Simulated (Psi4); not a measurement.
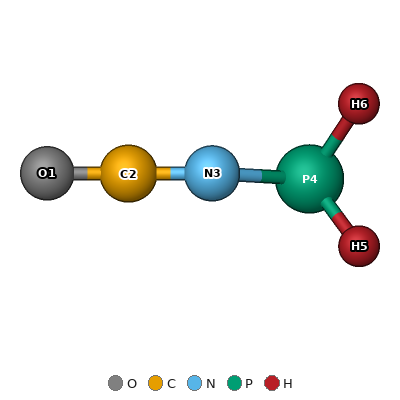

Structure of CH₂NOP, SMILES O=C=NP.

Unscaled harmonic wavenumbers and double-harmonic intensities, B3LYP/6-311G(d,p) in Psi4, at a geometry relaxed at this level, isolated molecule. Lorentzian lines of 8 cm⁻¹ full width. Close modes add up in the curve.

Predict the infrared spectrum.

Answer. The most intense lines lie at 2388.3 cm⁻¹ (879.9 km/mol), 2359.0 cm⁻¹ (597.8 km/mol) and 2366.4 cm⁻¹ (89.8 km/mol). It has no imaginary mode, so it is a minimum.

```tsv
cm⁻¹	km/mol
54.4	5.8
125.7	3.5
580.5	58.1
617.2	29.0
647.7	45.9
928.7	11.8
936.6	58.3
1125.2	34.0
1458.8	8.5
2359.0	597.8
2366.4	89.8
2388.3	879.9
```

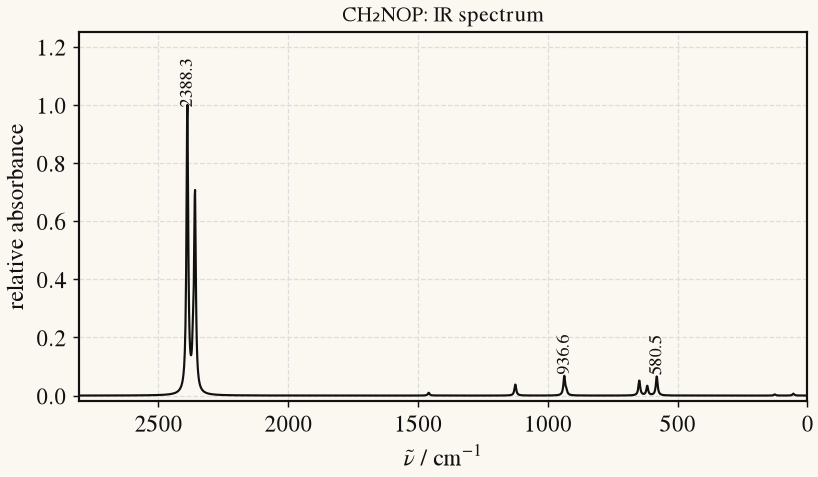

Cost: the Psi4 run behind this (6 atoms in its input) needed 4.2 min of wall time on one thread of Intel Xeon Platinum 8259CL (Skylake/Cascade Lake). The command was `psi4 -n 1 job.dat job.out`. The host was shared with other jobs.
